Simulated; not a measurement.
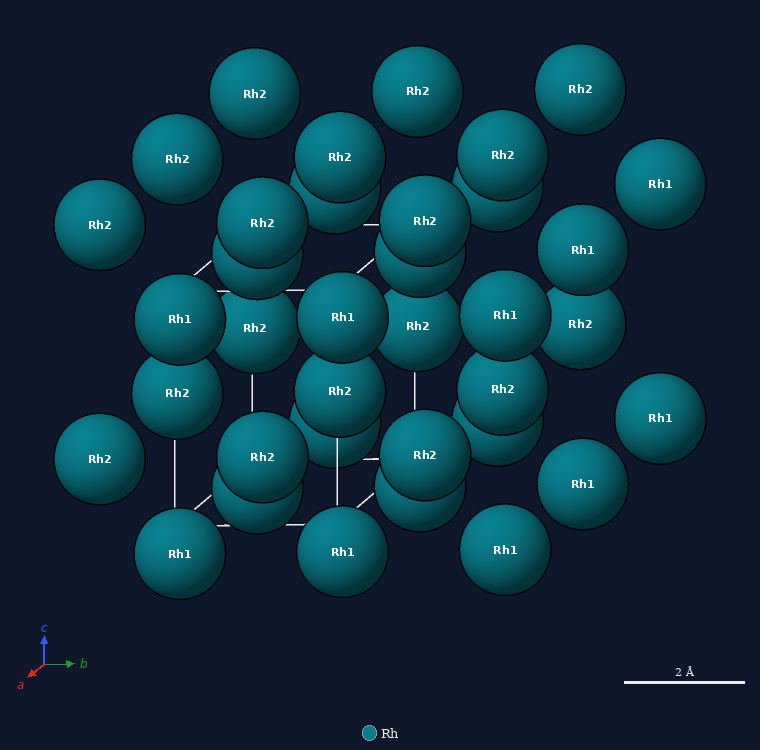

Fig. 1: The structure as given in the input (spheres-only view of the cell of the calculation, repeated 3 × 3 × 2, seen at an oblique angle; atoms are numbered from 1 in the order of the input). An atom can appear more than once, as a periodic image.

# Geometry relaxation of Rh (part 1 of 2)

- system: Rh (P6₃/mmc, 2 atoms in the cell)
- method: DFT, PBE, dispersion d4, plane waves, PAW, no spin polarisation

The structure was built on a prototype by a generator; it need not be a known phase. Figures and captions count atoms from 1; the log counts them from 0 in places.

### Output
```
Engine: dft, aarch64-unknown-linux-gnu
Pseudopotentials: kind: paw
Pseudopotential: Rh, paw, valence charge 17, recommended cutoff 420 eV (normal), Rh.paw
Functional definition: PBE
  parameter kappa = 0.804
  parameter beta = 0.06672455060314922
  exchange = pbe_x(kappa = kappa, mu = beta*pi^2/3)
  correlation = pbe_c(beta = beta)
Crystal: 2 atoms, lattice volume = 28.100 Å³
Basis set: ecut = 420 eV, 549 PW (Γ), exchange–correlation on 40×40×60 points (8 copies of the dense FFT grid, shifted against one another)
Bands: 21, of which v1, the nominal top of the filled ones, is band 17 counted from 1 (16 counted from 0)
Symmetry: 24 space group operations
Space group: P63/mmc (ITA 194), of the structure as read, at distance tolerance 3.0e-5 Å
k-points: 222 of 3240
Non-local potential: Rh, projectors of the file, l = 0: 3, l = 1: 2, l = 2: 2, l = 3: 1
PAW form: soft (Blöchl's): semilocal exchange-correlation on the pseudo side does not see the compensation charge
PAW one-centre angular grid: Rh, 590 points (default); XC on 64 Gauss nodes
Initial density: superposition of atomic densities (neutral atoms: chi_scale 0, normalization atom), corrected by the library's trained network
Initial wavefunctions: pseudopotential atomic-orbital guess
Functional: x = pbe(κ = 0.804, μ = 0.2195149727645171), c = pbe(β = 0.06672455060314922)
SCF iter   1: F=—  HF=-12807.411580 eV  |F-HF|=—  |Δ(HF+E_count)|=         —  Δρ=7.07e-3  dr2=2.29e-3  ethr=1.77e-3  ⟨swp⟩=4.7  Hψ=17956  notcnv=0
preconditioner: auto → none  [metal: Δε(μ)=0.006 eV  Ē_g=7.366 eV  σ=0.100 eV  W_gap=0.02  n_scr=8 (ndim 8)  ℏωp=29.7 eV  f_vac=0.000  D(μ)=3.39/eV (n_scr^D=42)  sad-step TF]
SCF iter   2: F=—  HF=-12807.414112 eV  |F-HF|=—  |Δ(HF+E_count)|=   2.53e-3  Δρ=3.95e-3  dr2=7.80e-4  ethr=6.73e-6  ⟨swp⟩=2.0  Hψ=8366  notcnv=0
SCF iter   3: F=—  HF=-12807.414771 eV  |F-HF|=—  |Δ(HF+E_count)|=   6.60e-4  Δρ=5.52e-4  dr2=6.69e-5  ethr=2.29e-6  ⟨swp⟩=2.0  Hψ=6418  notcnv=0
SCF iter   4: F=—  HF=-12807.414774 eV  |F-HF|=—  |Δ(HF+E_count)|=   2.14e-6  Δρ=1.87e-4  dr2=2.49e-6  ethr=1.97e-7  ⟨swp⟩=2.1  Hψ=6929  notcnv=0
SCF iter   5: F=—  HF=-12807.414774 eV  |F-HF|=—  |Δ(HF+E_count)|=   7.74e-7  Δρ=4.55e-5  dr2=4.59e-7  ethr=7.33e-9  ⟨swp⟩=2.0  Hψ=6705  notcnv=0
SCF iter   6: F=-12807.414774 eV  HF=-12807.414774 eV  |F-HF|=4.51e-8  |Δ(HF+E_count)|=   1.05e-7  Δρ=1.63e-5  dr2=6.15e-8  ethr=2.94e-10  ⟨swp⟩=4.0  Hψ=15643  notcnv=0
SCF 1 converged in 6 iterations: F = -12807.414774 eV  dr2 = 6.15e-8
  greatest PAW one-centre occupation: 1.000 electrons in one spin orbital (limit 2), on the Rh atom at site 1 (counted from 0), in its partial waves of l = 0
relax step   1: F+E_penalty+E_count = -12807.41477416 eV  Δ(F+E_penalty+E_count) = +0.000e0 eV  max|allowed force component| = 1.156e-17 eV/Å  Δτ_max = 0.0000 Å  P = -7.294 GPa  Ω = 28.100 Å³  (6 SCF iters, dr2 threshold 1.00e-7 eV, accepted)
Crystal: 2 atoms, lattice volume = 26.604 Å³
Basis set: ecut = 420 eV, 537 PW (Γ), exchange–correlation on 40×40×60 points (8 copies of the dense FFT grid, shifted against one another)
Initial density: handed on by an earlier stage of this run
Initial wavefunctions: those handed on with the density
iter 1 solved again at ethr=1.70e-5 eV; its pass at ethr=3.10e-3 eV (dr2=5.78e-3 eV) is discarded
SCF iter   1: F=—  HF=-12807.417521 eV  |F-HF|=—  |Δ(HF+E_count)|=         —  Δρ=5.08e-3  dr2=5.73e-3  ethr=1.70e-5  ⟨swp⟩=1.0  Hψ=24715  notcnv=0
preconditioner: auto → none  [metal: Δε(μ)=0.004 eV  Ē_g=7.858 eV  σ=0.100 eV  W_gap=0.01  n_scr=8 (ndim 8)  ℏωp=30.5 eV  f_vac=0.000  D(μ)=3.06/eV (n_scr^D=36)]
SCF iter   2: F=—  HF=-12807.416288 eV  |F-HF|=—  |Δ(HF+E_count)|=   1.23e-3  Δρ=1.81e-3  dr2=3.06e-4  ethr=1.69e-5  ⟨swp⟩=2.0  Hψ=6520  notcnv=0
SCF iter   3: F=—  HF=-12807.416320 eV  |F-HF|=—  |Δ(HF+E_count)|=   3.20e-5  Δρ=6.57e-4  dr2=4.40e-5  ethr=8.99e-7  ⟨swp⟩=1.0  Hψ=4662  notcnv=0
SCF iter   4: F=—  HF=-12807.416323 eV  |F-HF|=—  |Δ(HF+E_count)|=   3.44e-6  Δρ=4.11e-5  dr2=8.22e-8  ethr=1.29e-7  ⟨swp⟩=2.0  Hψ=8450  notcnv=0
iter 5 did not close the SCF: its close was put off for the readings that it lacked (scf_convergence_deferred on its scf_iter line)
SCF iter   5: F=-12807.416323 eV  HF=-12807.416323 eV  |F-HF|=9.17e-10  |Δ(HF+E_count)|=   4.80e-8  Δρ=9.78e-6  dr2=5.56e-9  ethr=2.42e-10  ⟨swp⟩=2.5  Hψ=7785  notcnv=0
SCF iter   6: F=-12807.416323 eV  HF=-12807.416323 eV  |F-HF|=9.09e-12  |Δ(HF+E_count)|=   2.00e-9  Δρ=1.08e-6  dr2=5.74e-11  ethr=1.64e-11  ⟨swp⟩=1.0  Hψ=14377  notcnv=0
SCF 2 converged in 6 iterations: F = -12807.416323 eV  dr2 = 5.74e-11
relax step   2: F+E_penalty+E_count = -12807.41632324 eV  Δ(F+E_penalty+E_count) = -1.549e-3 eV  max|allowed force component| = 3.701e-17 eV/Å  Δτ_max = 0.0000 Å  P = +8.132 GPa  Ω = 26.604 Å³  energy of the carried Pulay correction = +1.028e-3 eV  (6 SCF iters, dr2 threshold 2.00e-7 eV, accepted)
Crystal: 2 atoms, lattice volume = 27.371 Å³
iter 1 solved again at ethr=3.67e-6 eV; its pass at ethr=3.10e-3 eV (dr2=1.25e-3 eV) is discarded
SCF iter   1: F=—  HF=-12807.433930 eV  |F-HF|=—  |Δ(HF+E_count)|=         —  Δρ=2.52e-3  dr2=1.52e-3  ethr=3.67e-6  ⟨swp⟩=1.2  Hψ=23700  notcnv=0
preconditioner: auto → none  [metal: Δε(μ)=0.003 eV  Ē_g=7.595 eV  σ=0.100 eV  W_gap=0.01  n_scr=8 (ndim 8)  ℏωp=30.1 eV  f_vac=0.000  D(μ)=3.25/eV (n_scr^D=36)]
SCF iter   2: F=—  HF=-12807.433622 eV  |F-HF|=—  |Δ(HF+E_count)|=   3.07e-4  Δρ=9.20e-4  dr2=8.60e-5  ethr=3.67e-6  ⟨swp⟩=2.0  Hψ=6583  notcnv=0
SCF iter   3: F=—  HF=-12807.433637 eV  |F-HF|=—  |Δ(HF+E_count)|=   1.47e-5  Δρ=3.31e-4  dr2=1.20e-5  ethr=2.53e-7  ⟨swp⟩=1.0  Hψ=4662  notcnv=0
iter 4 did not close the SCF: its close was put off for the readings that it lacked (scf_convergence_deferred on its scf_iter line)
SCF iter   4: F=-12807.433640 eV  HF=-12807.433640 eV  |F-HF|=1.16e-8  |Δ(HF+E_count)|=   2.85e-6  Δρ=2.14e-5  dr2=2.11e-8  ethr=3.54e-8  ⟨swp⟩=2.0  Hψ=8398  notcnv=0
iter 5 did not close the SCF: its close was put off for the readings that it lacked (scf_convergence_deferred on its scf_iter line)
SCF iter   5: F=-12807.433640 eV  HF=-12807.433640 eV  |F-HF|=1.25e-9  |Δ(HF+E_count)|=   1.45e-8  Δρ=4.93e-6  dr2=2.29e-9  ethr=6.22e-11  ⟨swp⟩=2.4  Hψ=8715  notcnv=0
SCF iter   6: F=-12807.433640 eV  HF=-12807.433640 eV  |F-HF|=7.28e-12  |Δ(HF+E_count)|=  6.11e-10  Δρ=7.76e-7  dr2=3.03e-11  ethr=6.73e-12  ⟨swp⟩=1.0  Hψ=13697  notcnv=0
SCF 3 converged in 6 iterations: F = -12807.433640 eV  dr2 = 3.03e-11
relax step   3: F+E_penalty+E_count = -12807.43364000 eV  Δ(F+E_penalty+E_count) = -1.732e-2 eV  max|allowed force component| = 3.701e-17 eV/Å  Δτ_max = 0.0000 Å  P = -0.428 GPa  Ω = 27.371 Å³  energy of the carried Pulay correction = +4.939e-4 eV  (6 SCF iters, dr2 threshold 2.00e-7 eV, accepted)
Crystal: 2 atoms, lattice volume = 27.332 Å³
iter 1 solved again at ethr=2.26e-8 eV; its pass at ethr=3.10e-3 eV (dr2=7.68e-6 eV) is discarded
SCF iter   1: F=—  HF=-12807.433741 eV  |F-HF|=—  |Δ(HF+E_count)|=         —  Δρ=2.11e-4  dr2=5.44e-6  ethr=2.26e-8  ⟨swp⟩=2.1  Hψ=23012  notcnv=0
preconditioner: auto → none  [metal: Δε(μ)=0.002 eV  Ē_g=7.608 eV  σ=0.100 eV  W_gap=0.01  n_scr=8 (ndim 8)  ℏωp=30.1 eV  f_vac=0.000  D(μ)=3.23/eV (n_scr^D=36)]
SCF iter   2: F=—  HF=-12807.433742 eV  |F-HF|=—  |Δ(HF+E_count)|=   1.13e-6  Δρ=7.19e-5  dr2=3.52e-7  ethr=1.60e-8  ⟨swp⟩=2.2  Hψ=7271  notcnv=0
iter 3 did not close the SCF: its close was put off for the readings that it lacked (scf_convergence_deferred on its scf_iter line)
SCF iter   3: F=-12807.433742 eV  HF=-12807.433742 eV  |F-HF|=8.33e-10  |Δ(HF+E_count)|=   1.68e-8  Δρ=2.31e-5  dr2=4.57e-8  ethr=1.04e-9  ⟨swp⟩=1.7  Hψ=6111  notcnv=0
iter 4 did not close the SCF: its close was put off for the readings that it lacked (scf_convergence_deferred on its scf_iter line)
SCF iter   4: F=-12807.433742 eV  HF=-12807.433742 eV  |F-HF|=5.82e-11  |Δ(HF+E_count)|=   6.62e-9  Δρ=2.42e-6  dr2=5.24e-10  ethr=1.35e-10  ⟨swp⟩=2.7  Hψ=7808  notcnv=0
iter 5 did not close the SCF: its close was put off for the readings that it lacked (scf_convergence_deferred on its scf_iter line)
SCF iter   5: F=-12807.433742 eV  HF=-12807.433742 eV  |F-HF|=1.27e-11  |Δ(HF+E_count)|=  1.02e-10  Δρ=6.41e-7  dr2=2.08e-11  ethr=1.54e-12  ⟨swp⟩=2.8  Hψ=9267  notcnv=0
SCF iter   6: F=-12807.433742 eV  HF=-12807.433742 eV  |F-HF|=0.00e0  |Δ(HF+E_count)|=  1.27e-11  Δρ=7.57e-8  dr2=8.19e-13  ethr=1.00e-12  ⟨swp⟩=1.0  Hψ=10212  notcnv=0
SCF 4 converged in 6 iterations: F = -12807.433742 eV  dr2 = 8.19e-13
relax step   4: F+E_penalty+E_count = -12807.43374176 eV  Δ(F+E_penalty+E_count) = -1.018e-4 eV  max|allowed force component| = 5.551e-17 eV/Å  Δτ_max = 0.0000 Å  P = -0.021 GPa  Ω = 27.332 Å³  energy of the carried Pulay correction = +5.210e-4 eV  (6 SCF iters, dr2 threshold 2.00e-7 eV, accepted)
Crystal: 2 atoms, lattice volume = 27.330 Å³
iter 1 solved again at ethr=4.29e-9 eV; its pass at ethr=3.10e-3 eV (dr2=1.46e-6 eV) is discarded
SCF iter   1: F=—  HF=-12807.433745 eV  |F-HF|=—  |Δ(HF+E_count)|=         —  Δρ=9.66e-5  dr2=5.00e-7  ethr=4.29e-9  ⟨swp⟩=2.0  Hψ=22543  notcnv=0
preconditioner: auto → none  [metal: Δε(μ)=0.003 eV  Ē_g=7.609 eV  σ=0.100 eV  W_gap=0.01  n_scr=8 (ndim 8)  ℏωp=30.1 eV  f_vac=0.000  D(μ)=3.23/eV (n_scr^D=36)]
SCF iter   2: F=—  HF=-12807.433746 eV  |F-HF|=—  |Δ(HF+E_count)|=   1.78e-6  Δρ=3.12e-5  dr2=4.28e-8  ethr=1.47e-9  ⟨swp⟩=1.9  Hψ=7583  notcnv=0
iter 3 did not close the SCF: its close was put off for the readings that it lacked (scf_convergence_deferred on its scf_iter line)
SCF iter   3: F=-12807.433746 eV  HF=-12807.433746 eV  |F-HF|=5.53e-10  |Δ(HF+E_count)|=  5.09e-10  Δρ=7.87e-6  dr2=2.58e-9  ethr=1.26e-10  ⟨swp⟩=1.0  Hψ=4669  notcnv=0
iter 4 did not close the SCF: its close was put off for the readings that it lacked (scf_convergence_deferred on its scf_iter line)
SCF iter   4: F=-12807.433746 eV  HF=-12807.433746 eV  |F-HF|=3.64e-12  |Δ(HF+E_count)|=  5.93e-10  Δρ=3.80e-7  dr2=8.84e-12  ethr=7.57e-12  ⟨swp⟩=1.2  Hψ=5181  notcnv=0
iter 5 did not close the SCF: its close was put off for the readings that it lacked (scf_convergence_deferred on its scf_iter line)
SCF iter   5: F=-12807.433746 eV  HF=-12807.433746 eV  |F-HF|=3.64e-12  |Δ(HF+E_count)|=  1.46e-11  Δρ=7.08e-8  dr2=8.60e-13  ethr=1.00e-12  ⟨swp⟩=1.0  Hψ=4687  notcnv=0
iter 6 did not close the SCF: its close was put off for the readings that it lacked (scf_convergence_deferred on its scf_iter line)
SCF iter   6: F=-12807.433746 eV  HF=-12807.433746 eV  |F-HF|=0.00e0  |Δ(HF+E_count)|=  3.64e-12  Δρ=2.01e-8  dr2=3.93e-14  ethr=1.00e-12  ⟨swp⟩=1.0  Hψ=4662  notcnv=0
SCF iter   7: F=-12807.433746 eV  HF=-12807.433746 eV  |F-HF|=7.28e-12  |Δ(HF+E_count)|=  3.64e-12  Δρ=3.36e-9  dr2=6.85e-16  ethr=1.00e-12  ⟨swp⟩=1.0  Hψ=10212  notcnv=0
SCF 5 converged in 7 iterations: F = -12807.433746 eV  dr2 = 6.85e-16
```

The run behind this (2 atoms in its input) took 18 s on 3 threads of Arm Neoverse N1, with a peak memory of 0.43 GiB. Command: `dft run input.yaml --threads 3 --pin off --max-ram 8192MiB --backend cpu --events-out ev --progress --plain --runs-dir out`. The host was shared, and the program was a development build.
